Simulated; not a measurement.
# RbBH4: one candidate structure, part 2 of 4

Where does RbBH4 go from the start given, TbVO4 type (Fddd, No. 70)?

DFT PBE, scalar-relativistic, plane waves, PAW. The steps go on from the part before.

### Step 3. Coarse relaxation

input.yaml reads:

```yaml
crystal:
  lattice:
    - [0.0, 5.1144385949, 5.2215312368]
    - [3.2206327154, 0.0, 5.2215312368]
    - [3.2206327154, 5.1144385949, 0.0]
  atoms:
    - { symbol: Rb, position: [0.0, 0.0, 0.0] }
    - { symbol: Rb, position: [0.25, 0.25, 0.25] }
    - { symbol: B, position: [0.5, 0.5, 0.5] }
    - { symbol: B, position: [0.75, 0.75, 0.75] }
    - { symbol: H, position: [0.3237, 0.8587, 0.4901] }
    - { symbol: H, position: [0.3275, 0.4901, 0.8587] }
    - { symbol: H, position: [0.8587, 0.3237, 0.3275] }
    - { symbol: H, position: [0.4901, 0.3275, 0.3237] }
    - { symbol: H, position: [0.9263, 0.3913, 0.7599] }
    - { symbol: H, position: [0.9225, 0.7599, 0.3913] }
    - { symbol: H, position: [0.3913, 0.9263, 0.9225] }
    - { symbol: H, position: [0.7599, 0.9225, 0.9263] }
basis:
  ecutwfc: 420
kpoints:
  mp_grid: { grid: [4, 4, 4] }
hamiltonian:
  xc: pbe
scf:
  occupations: { method: gaussian, width: 0.1 }
  lower_state_search: "off"
output:
  forces: true
  stress: true
  eigenvalues: true
relax:
  adjacent_minimum: "off"
  f_tol: 0.04
  max_steps: 70
  cell: { stress_tol: 0.4 }
```

On the command line:

```sh
dft run input.yaml --threads 1 --pin off --max-ram 2560MiB --backend cpu --events-out ev --progress --plain --runs-dir out
```

Output:

```text
Warning: RAYON_NUM_THREADS=1 ignored (pool sized by the plan → 1); use --threads N
Engine: dft, aarch64-unknown-linux-gnu
Pseudopotentials: kind: paw
Pseudopotential: Rb, paw, valence charge 9, recommended cutoff 420 eV (normal), Rb.paw
Pseudopotential: B, paw, valence charge 3, recommended cutoff 420 eV (normal), B.paw
Pseudopotential: H, paw, valence charge 1, recommended cutoff 420 eV (normal), H.paw
Functional definition: PBE
  parameter kappa = 0.804
  parameter beta = 0.06672455060314922
  exchange = pbe_x(kappa = kappa, mu = beta*pi^2/3)
  correlation = pbe_c(beta = beta)
Crystal: 12 atoms, lattice volume = 172.015 Å³
Basis set: ecut = 420 eV, 3359 PW (Γ), exchange–correlation on 100×90×90 points (8 copies of the dense FFT grid, shifted against one another)
Bands: 28, of which v1, the nominal top of the filled ones, is band 16 counted from 1 (15 counted from 0)
Symmetry: 8 space group operations
Space group: Fddd (ITA 70), of the structure as read, at distance tolerance 5.6e-5 Å
k-points: 18 of 64
Non-local potential: Rb, projectors of the file, l = 0: 3, l = 1: 2, l = 2: 2
Non-local potential: B, projectors of the file, l = 0: 2, l = 1: 2, l = 2: 1
Non-local potential: H, projectors of the file, l = 0: 2, l = 1: 1
PAW form: soft (Blöchl's): semilocal exchange-correlation on the pseudo side does not see the compensation charge
PAW one-centre angular grid: Rb, 110 points (default); XC on 64 Gauss nodes
PAW one-centre angular grid: B, 110 points (default); XC on 64 Gauss nodes
PAW one-centre angular grid: H, 110 points (default); XC on 64 Gauss nodes
Initial density: superposition of atomic densities (neutral atoms: chi_scale 0, normalization atom), corrected by the library's trained network
Initial wavefunctions: pseudopotential atomic-orbital guess
Functional: x = pbe(κ = 0.804, μ = 0.2195149727645171), c = pbe(β = 0.06672455060314922)
SCF iter   1: F=—  HF=-6965.698111 eV  |F-HF|=—  |Δ(HF+E_count)|=         —  Δρ=2.95e-3  dr2=1.91e-2  ethr=1.77e-3  ⟨swp⟩=9.8  Hψ=2939  notcnv=0  defer=1
preconditioner: auto → Resta (q_TF=auto, 2.061 Å⁻¹)  ε∞=2.8  [insulator: Δε(μ)=2.661 eV  Ē_g=11.156 eV  σ=0.100 eV  W_gap=1.00  n_scr=18 (ndim 8)  ℏωp=15.0 eV  f_vac=0.031  D(μ)=0.00/eV (n_scr^D=0)  ε∞_Penn≈2.8]
SCF iter   2: F=—  HF=-6965.701175 eV  |F-HF|=—  |Δ(HF+E_count)|=   3.06e-3  Δρ=1.49e-3  dr2=3.22e-3  ethr=5.98e-5  ⟨swp⟩=1.8  Hψ=761  notcnv=0  defer=2
SCF iter   3: F=—  HF=-6965.703155 eV  |F-HF|=—  |Δ(HF+E_count)|=   1.98e-3  Δρ=7.48e-4  dr2=9.70e-4  ethr=1.01e-5  ⟨swp⟩=1.1  Hψ=444  notcnv=0  defer=2
SCF iter   4: F=—  HF=-6965.704047 eV  |F-HF|=—  |Δ(HF+E_count)|=   8.92e-4  Δρ=8.59e-5  dr2=1.44e-5  ethr=3.03e-6  ⟨swp⟩=2.0  Hψ=580  notcnv=0  defer=2
SCF iter   5: F=—  HF=-6965.704130 eV  |F-HF|=—  |Δ(HF+E_count)|=   8.25e-5  Δρ=1.87e-5  dr2=6.72e-7  ethr=4.49e-8  ⟨swp⟩=2.2  Hψ=670  notcnv=0  defer=2
SCF iter   6: F=-6965.704131 eV  HF=-6965.704131 eV  |F-HF|=4.85e-8  |Δ(HF+E_count)|=   8.38e-7  Δρ=3.32e-6  dr2=1.41e-8  ethr=3.13e-10  ⟨swp⟩=10.1  Hψ=2691  notcnv=0
SCF 1 converged in 6 iterations: F = -6965.704131 eV  dr2 = 1.41e-8
relax step   1: F+E_penalty+E_count = -6965.70413084 eV  Δ(F+E_penalty+E_count) = +0.000e0 eV  max|allowed force component| = 2.596e0 eV/Å  Δτ_max = 0.0000 Å  P = -7.571 GPa  Ω = 172.015 Å³  (6 SCF iters, dr2 threshold 1.00e-7 eV, accepted)
Crystal: 12 atoms, lattice volume = 166.748 Å³
Basis set: ecut = 420 eV, 3199 PW (Γ), exchange–correlation on 100×90×90 points (8 copies of the dense FFT grid, shifted against one another)
Initial density: handed on by an earlier stage of this run
Initial wavefunctions: those handed on with the density
SCF iter   1: F=—  HF=-6972.143543 eV  |F-HF|=—  |Δ(HF+E_count)|=         —  Δρ=2.34e-2  dr2=1.81e0  ethr=3.10e-3  ⟨swp⟩=7.8  Hψ=2361  notcnv=0
preconditioner: auto → Resta (q_TF=auto, 2.072 Å⁻¹)  ε∞=2.6  [insulator: Δε(μ)=4.394 eV  Ē_g=12.089 eV  σ=0.100 eV  W_gap=1.00  n_scr=18 (ndim 8)  ℏωp=15.2 eV  f_vac=0.030  D(μ)=0.00/eV (n_scr^D=0)  ε∞_Penn≈2.6]
SCF iter   2: F=—  HF=-6971.661247 eV  |F-HF|=—  |Δ(HF+E_count)|=   4.82e-1  Δρ=7.59e-3  dr2=6.84e-2  ethr=3.10e-3  ⟨swp⟩=3.5  Hψ=1020  notcnv=0  defer=80
SCF iter   3: F=—  HF=-6971.645223 eV  |F-HF|=—  |Δ(HF+E_count)|=   1.60e-2  Δρ=3.26e-3  dr2=1.37e-2  ethr=2.14e-4  ⟨swp⟩=1.3  Hψ=436  notcnv=0  defer=82
SCF iter   4: F=—  HF=-6971.641880 eV  |F-HF|=—  |Δ(HF+E_count)|=   3.34e-3  Δρ=3.05e-4  dr2=2.33e-4  ethr=4.27e-5  ⟨swp⟩=2.0  Hψ=530  notcnv=0  defer=82
SCF iter   5: F=—  HF=-6971.642027 eV  |F-HF|=—  |Δ(HF+E_count)|=   1.47e-4  Δρ=1.12e-4  dr2=4.63e-5  ethr=7.29e-7  ⟨swp⟩=2.0  Hψ=652  notcnv=0  defer=82
SCF iter   6: F=—  HF=-6971.642022 eV  |F-HF|=—  |Δ(HF+E_count)|=   4.47e-6  Δρ=2.07e-5  dr2=1.35e-6  ethr=1.45e-7  ⟨swp⟩=2.0  Hψ=529  notcnv=0  defer=82
SCF iter   7: F=-6971.642023 eV  HF=-6971.642023 eV  |F-HF|=1.68e-8  |Δ(HF+E_count)|=   3.71e-7  Δρ=2.44e-6  dr2=1.09e-8  ethr=3.75e-9  ⟨swp⟩=11.9  Hψ=2772  notcnv=0
SCF 2 converged in 7 iterations: F = -6971.642023 eV  dr2 = 1.09e-8
relax step   2: F+E_penalty+E_count = -6971.64202258 eV  Δ(F+E_penalty+E_count) = -5.938e0 eV  max|allowed force component| = 2.415e0 eV/Å  Δτ_max = 0.1950 Å  P = -6.891 GPa  Ω = 166.748 Å³  energy of the carried Pulay correction = +3.233e-3 eV  (7 SCF iters, dr2 threshold 1.20e-6 eV, accepted)
Crystal: 12 atoms, lattice volume = 160.104 Å³
Basis set: ecut = 420 eV, 3095 PW (Γ), exchange–correlation on 100×90×90 points (8 copies of the dense FFT grid, shifted against one another)
SCF iter   1: F=—  HF=-6976.979967 eV  |F-HF|=—  |Δ(HF+E_count)|=         —  Δρ=3.25e-2  dr2=2.88e0  ethr=3.10e-3  ⟨swp⟩=8.3  Hψ=2462  notcnv=0
preconditioner: auto → Resta (q_TF=auto, 2.086 Å⁻¹)  ε∞=2.4  [insulator: Δε(μ)=5.701 eV  Ē_g=13.158 eV  σ=0.100 eV  W_gap=1.00  n_scr=18 (ndim 8)  ℏωp=15.5 eV  f_vac=0.044  D(μ)=0.00/eV (n_scr^D=0)  ε∞_Penn≈2.4]
SCF iter   2: F=—  HF=-6976.117521 eV  |F-HF|=—  |Δ(HF+E_count)|=   8.62e-1  Δρ=9.30e-3  dr2=1.16e-1  ethr=3.10e-3  ⟨swp⟩=3.0  Hψ=1012  notcnv=0  defer=100
SCF iter   3: F=—  HF=-6976.086906 eV  |F-HF|=—  |Δ(HF+E_count)|=   3.06e-2  Δρ=3.28e-3  dr2=1.03e-2  ethr=3.62e-4  ⟨swp⟩=1.7  Hψ=655  notcnv=0  defer=102
SCF iter   4: F=—  HF=-6976.085315 eV  |F-HF|=—  |Δ(HF+E_count)|=   1.59e-3  Δρ=3.05e-4  dr2=1.52e-4  ethr=3.21e-5  ⟨swp⟩=2.1  Hψ=548  notcnv=0  defer=102
SCF iter   5: F=—  HF=-6976.085509 eV  |F-HF|=—  |Δ(HF+E_count)|=   1.93e-4  Δρ=9.03e-5  dr2=2.55e-5  ethr=4.75e-7  ⟨swp⟩=2.5  Hψ=612  notcnv=0  defer=102
SCF iter   6: F=-6976.085508 eV  HF=-6976.085508 eV  |F-HF|=1.39e-7  |Δ(HF+E_count)|=   8.21e-7  Δρ=1.58e-5  dr2=7.25e-7  ethr=3.75e-9  ⟨swp⟩=11.7  Hψ=3508  notcnv=0
SCF 3 converged in 6 iterations: F = -6976.085508 eV  dr2 = 7.25e-7
relax step   3: F+E_penalty+E_count = -6976.08550787 eV  Δ(F+E_penalty+E_count) = -4.443e0 eV  max|allowed force component| = 1.423e0 eV/Å  Δτ_max = 0.1950 Å  P = -1.952 GPa  Ω = 160.104 Å³  energy of the carried Pulay correction = +7.456e-3 eV  (6 SCF iters, dr2 threshold 1.20e-6 eV, accepted)
[... 10 lines left out ...]
relax step   4: F+E_penalty+E_count = -6976.91391100 eV  Δ(F+E_penalty+E_count) = -8.284e-1 eV  max|allowed force component| = 7.533e-1 eV/Å  Δτ_max = 0.1948 Å  P = +5.030 GPa  Ω = 165.329 Å³  energy of the carried Pulay correction = +4.121e-3 eV  (6 SCF iters, dr2 threshold 1.20e-6 eV, accepted)
[... 10 lines left out ...]
relax step   5: F+E_penalty+E_count = -6977.23938091 eV  Δ(F+E_penalty+E_count) = -3.255e-1 eV  max|allowed force component| = 1.919e-1 eV/Å  Δτ_max = 0.0310 Å  P = -0.849 GPa  Ω = 185.304 Å³  energy of the carried Pulay correction = -7.732e-3 eV  (6 SCF iters, dr2 threshold 1.20e-6 eV, accepted)
[... 9 lines left out ...]
relax step   6: F+E_penalty+E_count = -6977.26718192 eV  Δ(F+E_penalty+E_count) = -2.780e-2 eV  max|allowed force component| = 3.045e-2 eV/Å  Δτ_max = 0.0137 Å  P = -0.059 GPa  Ω = 185.076 Å³  energy of the carried Pulay correction = -7.604e-3 eV  (4 SCF iters, dr2 threshold 1.20e-6 eV, accepted)
[... 11 lines left out ...]
relax step   7: F+E_penalty+E_count = -6977.27058454 eV  Δ(F+E_penalty+E_count) = -3.403e-3 eV  max|allowed force component| = 1.298e-2 eV/Å  Δτ_max = 0.0106 Å  P = +0.120 GPa  Ω = 186.623 Å³  energy of the carried Pulay correction = -8.468e-3 eV  (6 SCF iters, accepted)
[... 11 lines left out ...]
relax step   8: F+E_penalty+E_count = -6977.27155532 eV  Δ(F+E_penalty+E_count) = -9.708e-4 eV  max|allowed force component| = 1.589e-2 eV/Å  Δτ_max = 0.0078 Å  P = +0.085 GPa  Ω = 188.457 Å³  energy of the carried Pulay correction = -9.483e-3 eV  (6 SCF iters, accepted)
[... 11 lines left out ...]
relax step   9: F+E_penalty+E_count = -6977.27306504 eV  Δ(F+E_penalty+E_count) = -1.510e-3 eV  max|allowed force component| = 1.201e-2 eV/Å  Δτ_max = 0.0131 Å  P = -0.001 GPa  Ω = 190.527 Å³  energy of the carried Pulay correction = -1.062e-2 eV  (6 SCF iters, accepted)
Basis set: ecut = 420 eV, 3745 PW (Γ), exchange–correlation on 108×90×90 points (8 copies of the dense FFT grid, shifted against one another)
Initial wavefunctions: pseudopotential atomic-orbital guess (no wavefunctions were taken with the density)
iter 1 solved again at ethr=9.86e-7 eV; its pass at ethr=3.10e-3 eV (dr2=3.16e-4 eV) is discarded
SCF iter   1: F=—  HF=-6977.282067 eV  |F-HF|=—  |Δ(HF+E_count)|=         —  Δρ=4.57e-4  dr2=2.64e-5  ethr=9.86e-7  ⟨swp⟩=3.0  Hψ=4385  notcnv=0
preconditioner: auto → Resta (q_TF=auto, 2.027 Å⁻¹)  ε∞=2.2  [insulator: Δε(μ)=4.898 eV  Ē_g=12.894 eV  σ=0.100 eV  W_gap=1.00  n_scr=26 (ndim 8)  ℏωp=14.2 eV  f_vac=0.117  D(μ)=0.00/eV (n_scr^D=0)  ε∞_Penn≈2.2]
SCF iter   2: F=—  HF=-6977.289120 eV  |F-HF|=—  |Δ(HF+E_count)|=   7.05e-3  Δρ=2.34e-4  dr2=6.96e-6  ethr=8.24e-8  ⟨swp⟩=2.0  Hψ=756  notcnv=0
SCF iter   3: F=—  HF=-6977.291936 eV  |F-HF|=—  |Δ(HF+E_count)|=   2.82e-3  Δρ=6.74e-6  dr2=4.71e-8  ethr=2.17e-8  ⟨swp⟩=2.0  Hψ=756  notcnv=0
SCF iter   4: F=-6977.291936 eV  HF=-6977.291936 eV  |F-HF|=1.91e-8  |Δ(HF+E_count)|=   9.76e-8  Δρ=2.42e-6  dr2=6.30e-9  ethr=2.40e-11  ⟨swp⟩=7.7  Hψ=2557  notcnv=0
SCF 10 converged in 4 iterations: F = -6977.291936 eV  dr2 = 6.30e-9
relax step  10: F+E_penalty+E_count = -6977.29193580 eV  Δ(F+E_penalty+E_count) = -1.887e-2 eV  max|allowed force component| = 1.109e-2 eV/Å  Δτ_max = 0.0000 Å  P = +0.093 GPa  Ω = 190.527 Å³  stress off target by 2.23e-1 GPa  SCF on the basis re-selected at this cell (its energy is not comparable with the rows above)  (4 SCF iters)
basis re-selected at this cell: Δ(F+E_penalty+E_count) = -1.887e-2 eV, ΔP = +0.093 GPa vs the last step (what re-selecting the basis moved, of the pressure what is left beyond the Pulay correction that the steps carried, after the strain that the cell walked since its last selection, with what the two solves' SCF thresholds leave and, on support functions, any second-order correction that the steps lacked; it is no measure of the basis error at this ecutwfc). The dense FFT grid was sized anew with the basis: this SCF ran on 54×45×45 points, the steps before it on 50×45×45, so part of this shift can come from that change (see relax.cell in the input reference). This SCF's stress stands 2.23e-1 GPa from its target on what of the cell is left free (relax.cell.stress_tol is 4.00e-1 GPa) and its largest allowed force component is 1.11e-2 eV/Å (relax.f_tol is 4.00e-2 eV/Å): within both
SCF converged after 4 iterations
Free energy (F): -6977.291936 eV
Harris-Foulkes:  -6977.291936 eV  (|F-HF|=1.91e-8)
Internal energy: -6977.291936 eV  (E = F + TS)
E sigma→0 (E₀):  -6977.291936 eV
Fermi energy:    1.049291 eV
--- Per-component energies (eV) ---
  E_band       = -270.648229
  E_kinetic    = 594.821024
  E_local      = -1552.869055  (includes V_loc(G=0)·N_el)
  E_nonlocal   = 381.935461
  E_hartree    = 417.446842
  E_xc         = -398.947897
  E_vxc        = -444.539808  (∫ρ·V_xc dr)
  E_paw        = -5397.711351  (= ΣΔE_a)
  E_vpaw       = -84.879494  (= ΣTr[D̂ρ^β])
  E_aug_tail   = -0.010566  (compensation charges beyond the density's cutoff)
  E_ewald      = -1021.956394
  E_smearing   = -0.000000  (= −TS)
  E_closure    = -0.000000  (closes the sum)
  Σ components = -6977.291936   (vs F -6977.291936, Δ=0.00e0)
--- Forces (eV/Å), atoms counted from 1 ---
  atom   1  Rb     0.00000000    -0.00000000    -0.00000000
  atom   2  Rb     0.00000000     0.00000000     0.00000000
  atom   3  B      0.00000000    -0.00000000    -0.00000000
  atom   4  B     -0.00000000     0.00000000     0.00000000
  atom   5  H      0.01022081    -0.01109131     0.00999498
  atom   6  H      0.01022081     0.01109131    -0.00999498
  atom   7  H     -0.01022081     0.01109131     0.00999498
  atom   8  H     -0.01022081    -0.01109131    -0.00999498
  atom   9  H     -0.01022081     0.01109131    -0.00999498
  atom  10  H     -0.01022081    -0.01109131     0.00999498
  atom  11  H      0.01022081    -0.01109131    -0.00999498
  atom  12  H      0.01022081     0.01109131     0.00999498
  max |Σ_I F_I| component: 1.73e-18 eV/Å
--- Stress (GPa, compression-positive) ---
        0.188682       0.000000      -0.000000
        0.000000      -0.134271      -0.000000
       -0.000000      -0.000000       0.223096
  P = ⅓ Tr σ = 0.0925 GPa (0.925 kbar)
--- Band table (eV; the first three rows and the last of 18) ---
  k-point 0: bands = ["-25.8909", "-25.8562", "-10.1748", "-10.1412", "-9.9361", "-9.9350", "-9.9262", "-9.9220", "-6.9279", "-6.3850", "-1.8051", "-1.7195", "-1.6509", "-1.5811", "-1.5683", "-1.4393", "3.4990", "4.6956", "5.4238", "5.6093", "6.1628", "6.6677", "6.8697", "7.8153", "8.5001", "8.5253", "8.5847", "9.1967"]
  k-point 1: bands = ["-25.8871", "-25.8598", "-10.1722", "-10.1376", "-10.0201", "-9.9493", "-9.9242", "-9.9047", "-6.7185", "-6.3343", "-1.9698", "-1.8986", "-1.7216", "-1.6934", "-1.5566", "-1.4974", "4.0584", "5.1048", "5.5570", "5.8864", "6.2930", "6.5953", "7.0209", "7.5491", "8.4273", "8.5912", "8.7618", "9.0918"]
  k-point 2: bands = ["-25.8820", "-25.8648", "-10.1750", "-10.1348", "-10.0877", "-9.9403", "-9.9205", "-9.9166", "-6.4717", "-6.3121", "-2.1887", "-1.9941", "-1.8844", "-1.7683", "-1.6027", "-1.4670", "4.9193", "5.2742", "5.8295", "6.1443", "6.4656", "6.9219", "7.1873", "7.3466", "7.6018", "8.2864", "8.9891", "9.0478"]
  k-point 17: bands = ["-25.8735", "-25.8735", "-10.0924", "-10.0924", "-10.0644", "-10.0644", "-9.8767", "-9.8767", "-6.6228", "-6.6228", "-1.8026", "-1.8026", "-1.7768", "-1.7768", "-1.4037", "-1.4037", "4.9726", "4.9726", "5.4086", "5.4086", "5.9081", "5.9081", "7.6483", "7.6483", "7.9241", "7.9241", "8.7184", "8.7184"]
--- Relaxed structure (9 steps of the walk, 9 accepted, 1 SCFs on fresh bases) ---
  F+E_penalty+E_count = -6977.29193580 eV   max|allowed force component| = 1.109e-2 eV/Å   (the final SCF, on the basis selected at the relaxed cell)
  cell:  # Å, volume = 190.5275 Å³
    - [-2.6566438274942176e-17, 5.183388021608109, 5.614754159257226]
    - [3.2732798509758787, 1.812568970459785e-33, 5.614754159257226]
    - [3.2732798509758787, 5.183388021608109, -1.6386139689622752e-17]
  atoms:
    - { symbol: Rb, position: [3.5288783674100984e-19, -1.3634056970145833e-18, -5.610393498622177e-20] }
    - { symbol: Rb, position: [0.24999999999999992, 0.24999999999999997, 0.25000000000000006] }
    - { symbol: B, position: [0.49999999999999983, 0.49999999999999994, 0.5000000000000001] }
    - { symbol: B, position: [0.7499999999999999, 0.7499999999999997, 0.7499999999999998] }
    - { symbol: H, position: [0.38772409433068644, 0.7400261181419846, 0.4737738160529975] }
    - { symbol: H, position: [0.39847597147433117, 0.47377381605299745, 0.7400261181419845] }
    - { symbol: H, position: [0.7400261181419847, 0.3877240943306864, 0.3984759714743312] }
    - { symbol: H, position: [0.4737738160529975, 0.3984759714743311, 0.3877240943306864] }
    - { symbol: H, position: [0.8622759056693136, 0.5099738818580152, 0.7762261839470024] }
    - { symbol: H, position: [0.8515240285256681, 0.7762261839470018, 0.5099738818580157] }
    - { symbol: H, position: [0.5099738818580153, 0.8622759056693134, 0.8515240285256687] }
    - { symbol: H, position: [0.7762261839470019, 0.851524028525668, 0.8622759056693141] }
```

It took 62 s on 1 thread of Arm Neoverse V1, shared host; peak memory 0.45 GiB.

Step by step:

| step | E - E(step 1) (eV/cell) | largest force component (eV/Å) | pressure (GPa) | volume (Å³) |
| --- | --- | --- | --- | --- |
| 1 | 0.0000 | 2.5963 | -7.57 | 172.02 |
| 2 | -5.9379 | 2.4152 | -6.89 | 166.75 |
| 3 | -10.3814 | 1.4229 | -1.95 | 160.10 |
| 4 | -11.2098 | 0.7533 | 5.03 | 165.33 |
| 5 | -11.5352 | 0.1919 | -0.85 | 185.30 |
| 6 | -11.5631 | 0.0304 | -0.06 | 185.08 |
| 7 | -11.5665 | 0.0130 | 0.12 | 186.62 |
| 8 | -11.5674 | 0.0159 | 0.08 | 188.46 |
| 9 | -11.5689 | 0.0120 | 0.00 | 190.53 |
| 10 | -11.5878 | 0.0111 | 0.09 | 190.53 |

Step 1 is the start. Step 10 repeats the geometry before it on a plane-wave basis chosen anew for that cell, so its energy need not be comparable with the rows above.

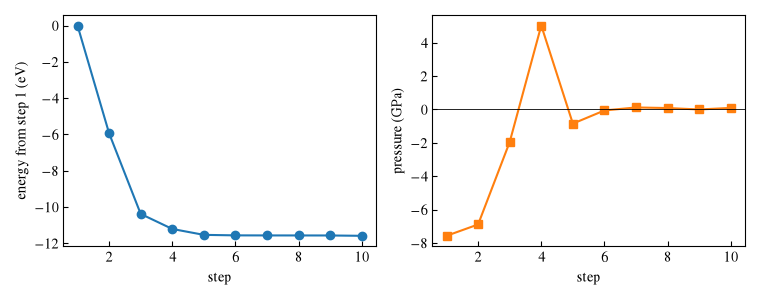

Energy and pressure along the relaxation.

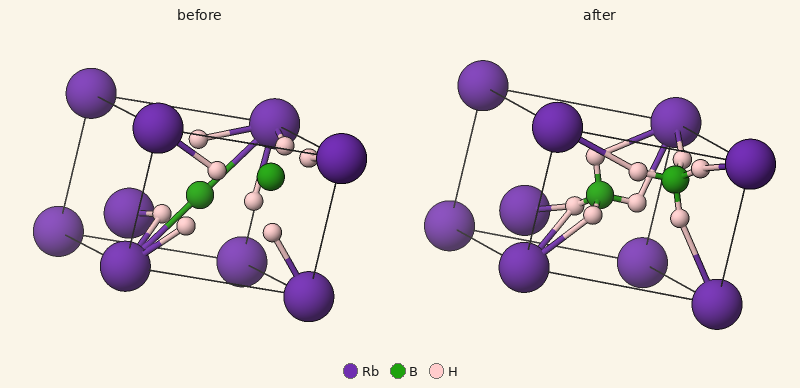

The structure before (left) and after (right) the relaxation, drawn at the same scale.

|  | before | after | change |
| --- | --- | --- | --- |
| a (Å) | 7.309 | 7.642 | +4.5 % |
| b (Å) | 6.135 | 6.499 | +5.9 % |
| c (Å) | 6.044 | 6.130 | +1.4 % |
| α (°) | 73.76 | 74.40 | +0.9 % |
| β (°) | 53.69 | 55.00 | +2.4 % |
| γ (°) | 52.55 | 50.60 | -3.7 % |
| volume (Å³/atom) | 14.33 | 15.88 | +10.8 % |
| shortest distance (Å) | 1.754 | 1.233 | -29.7 % |
| space group (0.01 Å) | Fddd | Fddd | same |

The run keeps the 8 symmetry operations of the start, so it could not have lowered the symmetry.

(Continued in part 3 of 4.)
